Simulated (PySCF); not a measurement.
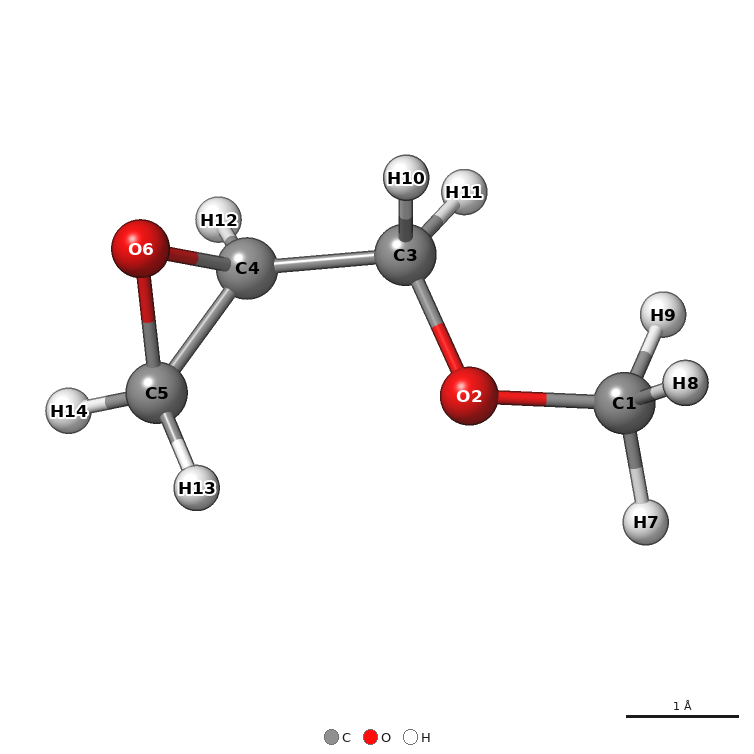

The atoms are numbered. Geometry: a frame of a GFN2-xTB molecular-dynamics simulation, not a minimum.

Give these bond angles: C1–O2–C3, O2–C1–H7, O2–C3–C4, O2–C3–H11, C3–C4–O6, C3–C4–H12, C4–C3–H10, C4–C3–H11, C4–C5–O6, C4–C5–H14, C5–C4–O6, O6–C4–H12.

```
    angle  degrees
 C1–O2–C3    115.4
 O2–C1–H7    103.3
 O2–C3–C4    111.6
O2–C3–H11    114.3
 C3–C4–O6    117.5
C3–C4–H12    115.8
C4–C3–H10    106.0
C4–C3–H11    108.2
 C4–C5–O6     57.5
C4–C5–H14    112.1
 C5–C4–O6     60.4
O6–C4–H12    114.4
```

Timing: the PBE0/pcSseg-1 NMR shielding run behind this (14 atoms in its input) took 41 s of wall time on one thread (processor not recorded).
